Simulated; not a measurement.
# Ir(111) / 3 × (3 Pt(111), 3 Ir(111)) / Ir(111): do interface resistances add?, part 2 of 2

Aim: resistance against the number of bilayers, first Ir(111) / 3 × (3 Pt(111), 3 Ir(111)) / Ir(111).

unnamed code; plane-wave DFT, PBE, PAW files; ballistic transport by layer matching (Landauer), zero bias.

So far. Step 2 (With 3 films): The lead's potential steps by 15 meV from period to period, small in itself. The program estimates the junction's conductance to 5.6 % from the k-mesh, 0.3 % from the leads' distance from neutral and 21 % from their steps; more lead layers would test the latter. Step 3 (With 4 films, bilayers 4): The conductance of the junction is 9.0e14 S/m², 1.9 % under the 9.1e14 S/m² of the last finished run, within the error estimates, leads' steps apart, of 5.6 and 5.9 %.

**4. With 5 films, bilayers 5**

The stack now holds 5 films; the k-mesh follows the cell, and the energies span -0.27 to 0.27 eV.

System of this step: Ir(111) / 5 × (3 Pt(111), 3 Ir(111)) / Ir(111). The cell holds 35 atoms: 20 Ir and 15 Pt. Its edges and angles: a = 2.715 Å, b = 2.715 Å, c = 79.786 Å, α = 89.0°, β = 91.0°, γ = 120.0°. It derives from Ir and Pt. Regions: lead, 8 atoms (8 Ir); films, 27 atoms (15 Pt and 12 Ir). The structure is stacked along c, and the current runs across the ab planes.

Input file input.yaml:

```yaml
crystal:
  lattice:
    - [2.7148657757, 0.0, 0.0]
    - [-1.3574328878, 2.3511427296, 0.0]
    - [-1.3574328878, 0.7837142432, 79.7708408074]
  atoms:
    - { symbol: Ir, position: [0.0046313469, 0.9953686531, 0.0138940407] }
    - { symbol: Ir, position: [0.3472273741, 0.6527726259, 0.0416821222] }
    - { symbol: Ir, position: [0.6898234012, 0.3101765988, 0.0694702037] }
    - { symbol: Ir, position: [0.0324194284, 0.9675805716, 0.0972582852] }
    - { symbol: Pt, position: [0.3753200905, 0.6246799095, 0.1259602716] }
    - { symbol: Pt, position: [0.7185253876, 0.2814746124, 0.1555761629] }
    - { symbol: Pt, position: [0.0617306848, 0.9382693152, 0.1851920543] }
    - { symbol: Ir, position: [0.4046313469, 0.5953686531, 0.2138940407] }
    - { symbol: Ir, position: [0.7472273741, 0.2527726259, 0.2416821222] }
    - { symbol: Ir, position: [0.0898234012, 0.9101765988, 0.2694702037] }
    - { symbol: Pt, position: [0.4327240634, 0.5672759366, 0.2981721901] }
    - { symbol: Pt, position: [0.7759293605, 0.2240706395, 0.3277880815] }
    - { symbol: Pt, position: [0.1191346576, 0.8808653424, 0.3574039728] }
    - { symbol: Ir, position: [0.4620353198, 0.5379646802, 0.3861059593] }
    - { symbol: Ir, position: [0.8046313469, 0.1953686531, 0.4138940407] }
    - { symbol: Ir, position: [0.1472273741, 0.8527726259, 0.4416821222] }
    - { symbol: Pt, position: [0.4901280362, 0.5098719638, 0.4703841086] }
    - { symbol: Pt, position: [0.8333333333, 0.1666666667, 0.5] }
    - { symbol: Pt, position: [0.1765386305, 0.8234613695, 0.5296158914] }
    - { symbol: Ir, position: [0.5194392926, 0.4805607074, 0.5583178778] }
    - { symbol: Ir, position: [0.8620353198, 0.1379646802, 0.5861059593] }
    - { symbol: Ir, position: [0.2046313469, 0.7953686531, 0.6138940407] }
    - { symbol: Pt, position: [0.5475320091, 0.4524679909, 0.6425960272] }
    - { symbol: Pt, position: [0.8907373062, 0.1092626938, 0.6722119185] }
    - { symbol: Pt, position: [0.2339426033, 0.7660573967, 0.7018278099] }
    - { symbol: Ir, position: [0.5768432654, 0.4231567346, 0.7305297963] }
    - { symbol: Ir, position: [0.9194392926, 0.0805607074, 0.7583178778] }
    - { symbol: Ir, position: [0.2620353198, 0.7379646802, 0.7861059593] }
    - { symbol: Pt, position: [0.6049359819, 0.3950640181, 0.8148079457] }
    - { symbol: Pt, position: [0.948141279, 0.051858721, 0.8444238371] }
    - { symbol: Pt, position: [0.2913465761, 0.7086534239, 0.8740397284] }
    - { symbol: Ir, position: [0.6342472383, 0.3657527617, 0.9027417148] }
    - { symbol: Ir, position: [0.9768432654, 0.0231567346, 0.9305297963] }
    - { symbol: Ir, position: [0.3194392926, 0.6805607074, 0.9583178778] }
    - { symbol: Ir, position: [0.6620353198, 0.3379646802, 0.9861059593] }
kpoints:
  mp_grid: { grid: [16, 16, 1] }
hamiltonian:
  xc: pbe
scf:
  occupations: { method: fermi_dirac, width: 0.1 }
output:
  transmission:
    leads: [[0, 1]]
    kmesh: [30, 30]
    e_range: [-0.27, 0.27]
    de: 0.036
  write_potential: true
  write_density: true
  volumetric_format: npy
```

Started as:

```console
$ dft run input.yaml --threads 4 --pin off --max-ram 8192MiB --backend cpu --events-out ev --progress --plain --runs-dir out
```

Numbers of over 12 decimals in the logs are rounded to 6 here.

Output:

```text
[...]
Crystal: 35 atoms, lattice volume = 509.180 Å³
Basis set: ecut = 420 eV, 10053 PW (Γ)
Bands: 366, of which v1, the nominal top of the filled ones, is band 305 counted from 1 (304 counted from 0)
Symmetry: 4 space group operations
k-points: 73 of 256
[...]
--- Transmission ---
  basis      : 55 plane waves across, 140 finite elements along
  points     : 241, standing for a mesh of 30 x 30
[...]
filled         : 13.3 meV under the level at which it is neutral
    channels       : 1.562222e0 a spin
[...]
slowest decay  : 0.0479 /Å at (0.3333, 0.3333)
  junction   : crystal 0 to crystal 0, 0.70 to 78.25 Å
    transmission   : 7.240662e-1 a spin
[...]
resistance     : 6.0832e-4 Ω µm² beyond half of each lead's own
[key lines of the parts left out:]
SCF converged after 10 iterations
Free energy (F): -426550.962810 eV
Fermi energy:    24.781510 eV
```

Wall time 14 min (4 threads of Arm Neoverse V2, shared host); peak memory 6.8 GiB; 48 min of CPU time.

This step gave:

| Quantity | Value |
| --- | --- |
| free energy | -426550.9628 eV |
| energy at zero smearing | -426550.3039 eV |
| Fermi energy | 24.78 eV |
| step of the lead's potential | 15.4 meV |
| conductance of the junction | 8.87e14 S/m² |
| junction conductance per cell | 0.7308 G₀ |
| estimated errors of the junction's conductance | 0.3, 3.3, 5.7, 20.1, 0.4 % (energy step, band edges, k-mesh, leads' steps, distance from neutral) |
| area resistance that the stack adds (contact term taken off, spin by spin) | 0.6083 fΩ m² |

Per spin. Transmission, zone mean against energy, zero at the Fermi level:

```csv
energy (eV),"transmission, zone mean"
-0.270,0.765
-0.234,0.736
-0.198,0.701
-0.162,0.716
-0.126,0.715
-0.090,0.750
-0.054,0.758
-0.018,0.731
0.018,0.724
0.054,0.721
0.090,0.684
0.126,0.668
0.162,0.647
0.198,0.648
0.234,0.539
0.270,0.579
```

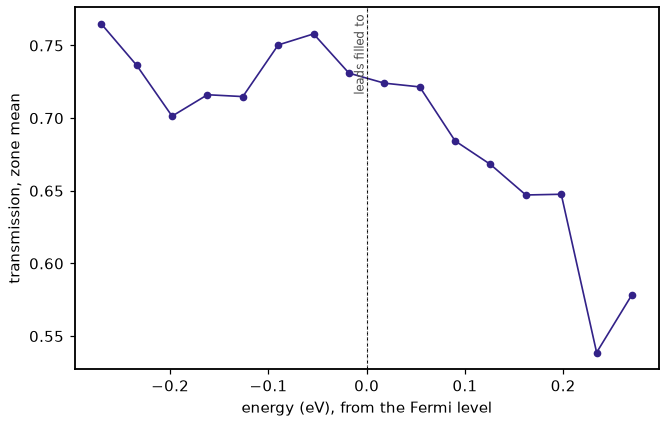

Transmission, zone mean, plotted against energy.

The conductance of the junction is 8.9e14 S/m², 1.1 % under the 9.0e14 S/m² of the last finished run, within the error estimates, leads' steps apart, of 5.9 and 5.7 %. The estimate from the leads' steps, 20 %, is larger still.

**5. All levels side by side**

Times are for 4 threads of Arm Neoverse V2, shared host. The runs compared:

```csv
no.,bilayers,"area resistance that the stack adds (contact term taken off, spin by spin) (fΩ m²)",conductance of the junction (S/m²),time,memory (GiB)
1,3,0.5744,9.15e14,9.6 min,4.3
2,4,0.5955,8.97e14,8.7 min,6.5
3,5,0.6083,8.87e14,14 min,6.8
```

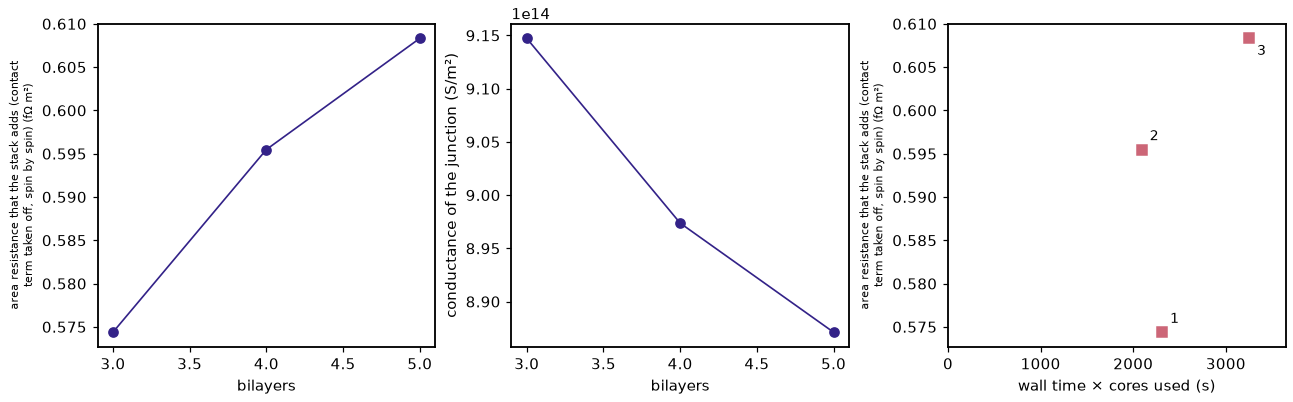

The series as plots; the last panel sets the first result against cost, with the runs numbered as in the table.

**6. With 4 films**

This step: plane-wave DFT, PBE, PAW files; ballistic transport by layer matching (Landauer), zero bias; changed: kpoints.mp_grid.grid = [24, 24, 1], hamiltonian.hubbard = {"sites": [{"species": "Ir", "l": "d", "u_eff": 4.0}], "double_counting": "fll"}, magnetization = {"spin_polarized": true}.

System of this step: Ir(111) / 4 × (3 Pt(111), 3 Ir(111)) / Ir(111). The cell holds 29 atoms: 17 Ir and 12 Pt. Its edges and angles: a = 2.715 Å, b = 2.715 Å, c = 66.052 Å, α = 88.8°, β = 91.2°, γ = 120.0°. It derives from Ir and Pt. Regions: lead, 8 atoms (8 Ir); films, 21 atoms (12 Pt and 9 Ir). The structure is stacked along c, and the current runs across the ab planes.

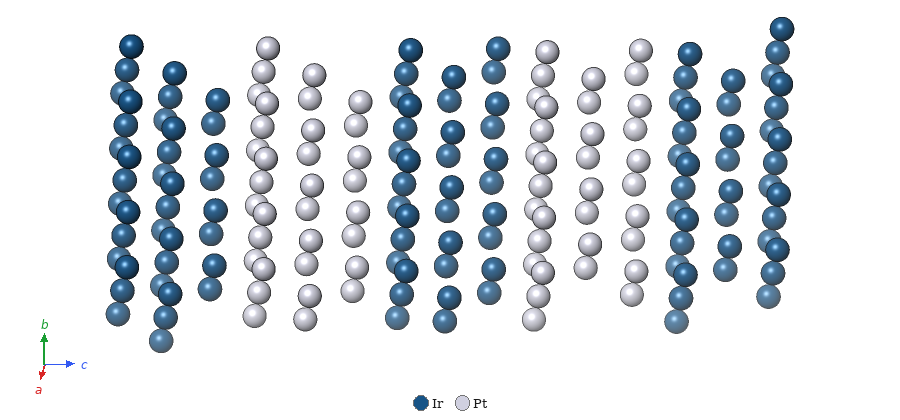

The cell of this step (iridium blue, platinum light grey). Drawn is a stretch of 32 Å of the 66 Å that the cell measures along c, seen along the normal of the bc plane, with neighbouring cells across it.

Input file input.yaml:

```yaml
crystal:
  lattice:
    - [2.7148657757, 0.0, 0.0]
    - [-1.3574328878, 2.3511427296, 0.0]
    - [-1.3574328878, 0.7837142432, 66.0333512694]
  atoms:
    - { symbol: Ir, position: [0.0055948461, 0.9944051539, 0.0167845383], spin: 3.0 }
    - { symbol: Ir, position: [0.3501178716, 0.6498821284, 0.0503536148], spin: 3.0 }
    - { symbol: Ir, position: [0.6946408971, 0.3053591029, 0.0839226914], spin: 1.0 }
    - { symbol: Ir, position: [0.0391639226, 0.9608360774, 0.1174917679], spin: 2.0 }
    - { symbol: Pt, position: [0.384054959, 0.615945041, 0.152164877], spin: 1.0 }
    - { symbol: Pt, position: [0.7293140062, 0.2706859938, 0.1879420185], spin: 2.0 }
    - { symbol: Pt, position: [0.0745730534, 0.9254269466, 0.2237191601], spin: 1.0 }
    - { symbol: Ir, position: [0.4194640897, 0.5805359103, 0.2583922691], spin: 3.0 }
    - { symbol: Ir, position: [0.7639871152, 0.2360128848, 0.2919613457], spin: 1.0 }
    - { symbol: Ir, position: [0.1085101407, 0.8914898593, 0.3255304222], spin: 1.0 }
    - { symbol: Pt, position: [0.4534011771, 0.5465988229, 0.3602035313], spin: 2.0 }
    - { symbol: Pt, position: [0.7986602243, 0.2013397757, 0.3959806728], spin: 1.0 }
    - { symbol: Pt, position: [0.1439192715, 0.8560807285, 0.4317578144], spin: 2.0 }
    - { symbol: Ir, position: [0.4888103078, 0.5111896922, 0.4664309235], spin: 2.0 }
    - { symbol: Ir, position: [0.8333333333, 0.1666666667, 0.5], spin: 3.0 }
    - { symbol: Ir, position: [0.1778563588, 0.8221436412, 0.5335690765], spin: 2.0 }
    - { symbol: Pt, position: [0.5227473952, 0.4772526048, 0.5682421856], spin: 3.0 }
    - { symbol: Pt, position: [0.8680064424, 0.1319935576, 0.6040193272], spin: 3.0 }
    - { symbol: Pt, position: [0.2132654896, 0.7867345104, 0.6397964687], spin: 1.0 }
    - { symbol: Ir, position: [0.5581565259, 0.4418434741, 0.6744695778], spin: 1.0 }
    - { symbol: Ir, position: [0.9026795514, 0.0973204486, 0.7080386543], spin: 2.0 }
    - { symbol: Ir, position: [0.247202577, 0.752797423, 0.7416077309], spin: 3.0 }
    - { symbol: Pt, position: [0.5920936133, 0.4079063867, 0.7762808399], spin: 3.0 }
    - { symbol: Pt, position: [0.9373526605, 0.0626473395, 0.8120579815], spin: 1.0 }
    - { symbol: Pt, position: [0.2826117077, 0.7173882923, 0.847835123], spin: 2.0 }
    - { symbol: Ir, position: [0.627502744, 0.372497256, 0.8825082321], spin: 2.0 }
    - { symbol: Ir, position: [0.9720257695, 0.0279742305, 0.9160773086], spin: 1.0 }
    - { symbol: Ir, position: [0.3165487951, 0.6834512049, 0.9496463852], spin: 2.0 }
    - { symbol: Ir, position: [0.6610718206, 0.3389281794, 0.9832154617], spin: 3.0 }
kpoints:
  mp_grid: { grid: [24, 24, 1] }
hamiltonian:
  xc: pbe
  hubbard: { sites: [{ species: Ir, l: d, u_eff: 4.0 }], double_counting: fll }
scf:
  occupations: { method: fermi_dirac, width: 0.1 }
output:
  transmission:
    leads: [[0, 1]]
    kmesh: [30, 30]
    e_range: [-0.27, 0.27]
    de: 0.036
  write_potential: true
  write_density: true
  volumetric_format: npy
magnetization:
  spin_polarized: true
```

Output:

```text
Warning: crystal.symmetry: narrowed to the stabiliser of the k-point mesh — unitary ops 6 → 2; excluded 4 operations that carry a point of the 24×24×1 mesh (shift [0, 0, 0]) off the mesh (the run samples exactly the mesh kpoints.mp_grid names, as under crystal.symmetry.detect: false, and its converged state has the mesh's symmetry, not the crystal's; ε∞, the Born charges and the force constants of a linear response (`dielectric:` by the response, `phonons.method: dfpt`) are averaged over those of the crystal's operations that the state keeps within a tolerance, where `mesh_tensors`, `unaveraged_element` or `gamma_mean_max_change_ev_ang2` stands beside them; [rest of the remark cut]
Warning: where an SCF of this run starts from atoms to list the orders of its open shells, Pt (sites 16, 17, 22, from 0) starts with 1.00 μB on its 5d shell and 1.00 μB on its 6s shell, in the place of the 3.00 μB that the deck gives it: its open shells can hold no more by Hund's first rule. To start from spheres of the given moment, type scf.initial_density.shell_occupations: []
Ir: projections on atomic orbitals take those of the free atom [Kr 4d10 4f14] 5s2 5p6 5d7 6s2, of charge +0.00 (hamiltonian.pseudopotentials.projection_atoms); the dataset's partial waves leave at most 8.4e-5 of an orbital's norm unspanned inside its sphere
Pt: projections on atomic orbitals take those of the free atom [Kr 4d10 4f14] 5s2 5p6 5d9 6s1, of charge +0.00 (hamiltonian.pseudopotentials.projection_atoms); the dataset's partial waves leave at most 9.1e-5 of an orbital's norm unspanned inside its sphere
Engine: dft, aarch64-unknown-linux-gnu
Pseudopotentials: kind: paw
Pseudopotential: Ir, paw, valence charge 17, recommended cutoff 420 eV (normal), Ir.paw
Pseudopotential: Pt, paw, valence charge 18, recommended cutoff 420 eV (normal), Pt.paw
Functional definition: PBE
  parameter kappa = 0.804
  parameter beta = 0.066725
  exchange = pbe_x(kappa = kappa, mu = beta*pi^2/3)
  correlation = pbe_c(beta = beta)
Error: memory limit exceeded: the `cold-start seed` phase needs 19.22 GiB against the run's memory maximum of 8.00 GiB; largest carriers: wavefunctions 13.03 GiB, hubbard atomic tables 5.59 GiB, unmodelled-tail allowance 0.36 GiB, ion tables 0.11 GiB, plane-wave basis 0.08 GiB; a later phase of this entry needs more than this one; wavefunction blocks cannot be spilled: the DFT+U terms tabulate every k-point at once
with nothing else changed it takes a maximum of at least 19.23 GiB, with nothing to spare, and 21.15 GiB leaves up to a tenth: --max-ram 21.15GiB where that set the maximum, else more of the term that did, and with no share typed, where 21.15 GiB is over 0.88 of the host's memory or its container's limit, a share of 0.88 or more that holds the maximum too (--max-ram-frac F), where one does; The budget is ten eleventh [...]
```

The job ended after 44 s (4 threads; peak memory 6.3 GiB).

The input was rejected at the start.

The program's message: “Error: memory limit exceeded: the `cold-start seed` phase needs 19.22 GiB against the run's memory maximum of 8.00 GiB; largest carriers: wavefunctions 13.03 GiB, hubbard atomic tables 5.59 GiB, unmod …”

**7. Outcome**

```json
{
 "area resistance, 3 films": "0.574 fΩ m²",
 "area resistance, 4 films": "0.595 fΩ m²",
 "area resistance, 5 films": "0.608 fΩ m²"
}
```

What this shows: The stack adds 0.57 fΩ m² with 3 films and 0.61 fΩ m² with 5. From 4 films on no step exceeds the two runs' error estimates together, so further interfaces add little that these runs resolve. Atoms sit on ideal sites and aren't relaxed. Spin-orbit coupling is left out, which matters for Ir and Pt. The program's estimate of the error from the leads' steps alone runs to 21 %, although the steps are small; only longer leads would test it. Pt(111) is compressed by 2.1 % in plane to fit Ir(111), at its own atomic volume.

[Logs are printed without paths, hosts, clocks, repeated set-up lines and the standing remarks that a program may print on its own settings, such as how far it seeks lower states.]

[Hosts, paths, dates, database ids (printed as entryN), source tags and the programs' standing remarks are cut or masked in the printed files.]
